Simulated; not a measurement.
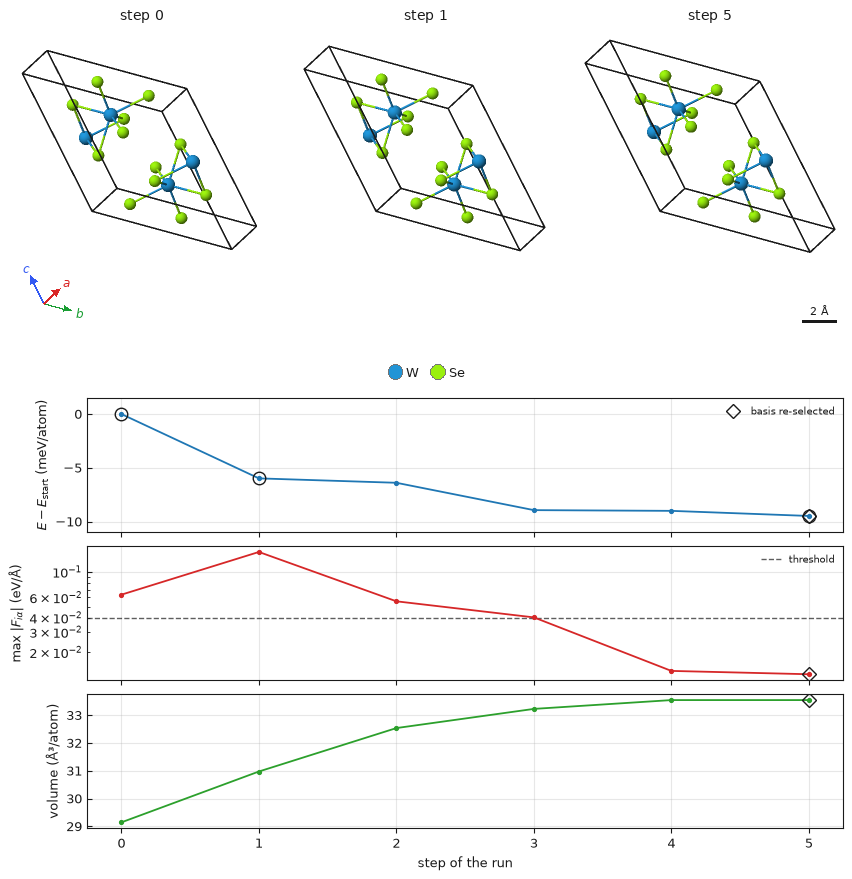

Frames of a relaxation of solid WSe3 (a generated structure, set up in P6_3/mmc) (coarse preliminary run), marked on the history of the run. A ball-and-stick model of the cell of the calculation, seen from a free direction.

Level of theory: DFT PBE, scalar-relativistic, plane waves, PAW.

Input file:
```yaml
crystal:
  lattice:
    - [0.0, 0.0, 3.0682910169]
    - [9.3672261599, 4.2e-09, 0.0]
    - [-4.6836130836, 8.1122558154, 0.0]
  atoms:
    - { symbol: W, position: [0.25, 0.6666666667, 0.3333333333] }
    - { symbol: W, position: [0.75, 0.3333333333, 0.6666666667] }
    - { symbol: Se, position: [0.75, 0.4214365945, 0.2107182973] }
    - { symbol: Se, position: [0.75, 0.7892817027, 0.2107182973] }
    - { symbol: Se, position: [0.75, 0.7892817027, 0.5785634055] }
    - { symbol: Se, position: [0.25, 0.5785634055, 0.7892817027] }
    - { symbol: Se, position: [0.25, 0.2107182973, 0.7892817027] }
    - { symbol: Se, position: [0.25, 0.2107182973, 0.4214365945] }
basis:
  ecutwfc: 420
kpoints:
  mp_grid: { grid: [6, 3, 3] }
hamiltonian:
  xc: pbe
scf:
  occupations: { method: gaussian, width: 0.1 }
  lower_state_search: "off"
output:
  forces: true
  stress: true
  eigenvalues: true
  populations: true
magnetization:
  spin_polarized: true
relax:
  adjacent_minimum: "off"
  f_tol: 0.04
  max_steps: 70
  cell: { stress_tol: 0.4 }
```

Launched with:
```bash
dft run input.yaml --threads 1 --pin off --max-ram 2560MiB --backend cpu --events-out ev --progress --plain --runs-dir out
```

**What happens along the run?**

The largest moves relative to the cell, 0.15 Å, are those of Se3, Se4, Se5, Se6, Se7 and Se8. Se8 goes along [0 1 2]. W stays in place. The drawn cell changes as follows: a 3.068 → 3.059 Å (−0.3 %), b = c 9.367 → 10.065 Å (+7.4 %); the volume changes by +15.1 %. Near-neighbour distances that change, for instance: W1–W1 3.068 → 3.059 Å. The space group stays P6_3/mmc (No. 194). After 4 accepted moves (5 points after the start) the energy has fallen by 9.5 meV per atom. Largest force component: 0.063 eV/Å at the start, 0.013 eV/Å at the end. The pressure goes from 0.30 to 0.06 GPa. The SCF was repeated once at an unchanged geometry on a basis and grid sized afresh for the cell, which shifted the energy by 0.5 meV per atom at most. Energy changes below include the shifts from bases selected anew. From step 0 to 1: Se atoms move most (0.07 Å), volume +6.3 %, energy −6.0 meV per atom. From step 1 to 5: Se atoms move most (0.07 Å), volume +8.3 %, energy −3.5 meV per atom.

Run time: the PBE cell relaxation behind this (8 atoms in its input) needed 89 s of wall time on one thread of Arm Neoverse V2, with a peak memory of 0.76 GiB. The host was shared, and the program was a development build.
